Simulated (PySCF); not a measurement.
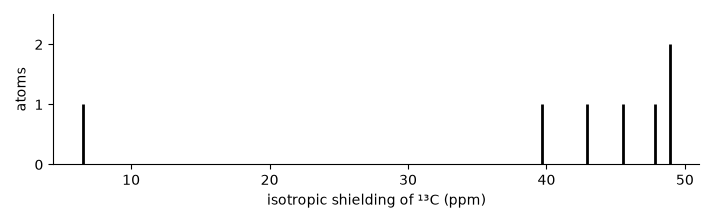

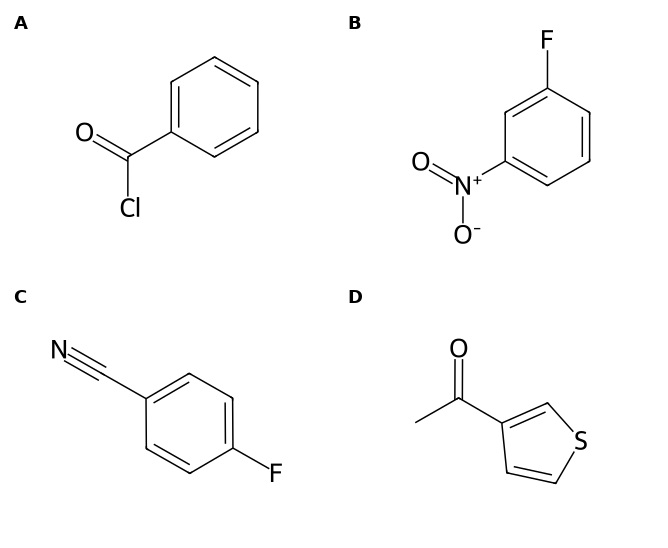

The sticks are computed shieldings of one of the molecules, for one fixed geometry (PBE0-D3(BJ)/def2-SVP) without averaging over rotations. Low shielding means a high chemical shift. Method: GIAO ωB97X-D/pcSseg-1 NMR shielding, non-relativistic, IEF-PCM chloroform (PySCF 2.14.0).

Which molecule gives this pattern?

Answer. A, `O=C(Cl)c1ccccc1`. Its 7 C atoms give lines at 6.5, 39.7, 43.0, 45.5, 47.8, 48.9 (2 atoms) ppm.

Run times: 4 timed runs behind this (wB97X-D/pcSseg-1 NMR shielding) needed 38 to 63 s of wall time each, on one thread of Intel Xeon Platinum 8259CL (where recorded). Some shared hosts.
